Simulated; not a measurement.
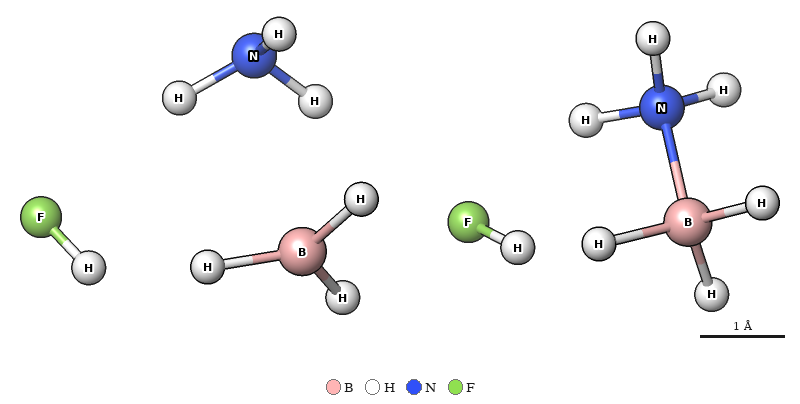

Two geometries of BNH7F, drawn at one scale. One is the start of a relaxation, the other its converged end. The picture is a ball-and-stick view, seen from a free direction.

Level of theory: RKS PBE-D4/def2-SVP. Settings: no spin polarisation; force threshold 0.03 eV/Å; at most 50 steps.

**Which of the two is the end point?**

The right one is the relaxed one. The run was meant to prepare an end point of a later path (reaction) calculation, from a guessed geometry; whether the relaxed structure still is that end point isn't judged here. The energy falls by 41.8 kcal/mol in 12 accepted moves (13 points after the start). The largest force component goes from 0.91 to 0.024 eV/Å. The line search rejected the trial step at point 11 of the run, counted from 0. The atom that moves furthest after the best rigid fit is the N atom (0.73 Å). By element the largest moves are N 0.73 Å, H 0.49 Å, B 0.49 Å, F 0.34 Å. Among the contacts that change: B–N 2.834 → 1.627 Å, B–H 1.182 → 1.253 Å, F–H 0.919 → 0.973 Å, H–N 1.024 → 1.041 Å. New bonds form: B–N (2.83 → 1.63 Å). Among the angles between lasting bonds that change: H–B–H 118.0° → 108.8°, H–B–H 120.9° → 112.4°, H–B–H 120.5° → 114.3°.

Timing: the PBE-D4/def2-SVP relaxation behind this (10 atoms in its input) took 6.5 s of wall time on 2 threads of AMD EPYC 9B45 (Zen 5), with a peak memory of 0.16 GiB. Command: `dft run input.yaml --threads 2 --pin off --max-ram 3072MiB --backend cpu --events-out ev --progress --plain --runs-dir out`. The host was shared, so the time is rough. The program was a development build.
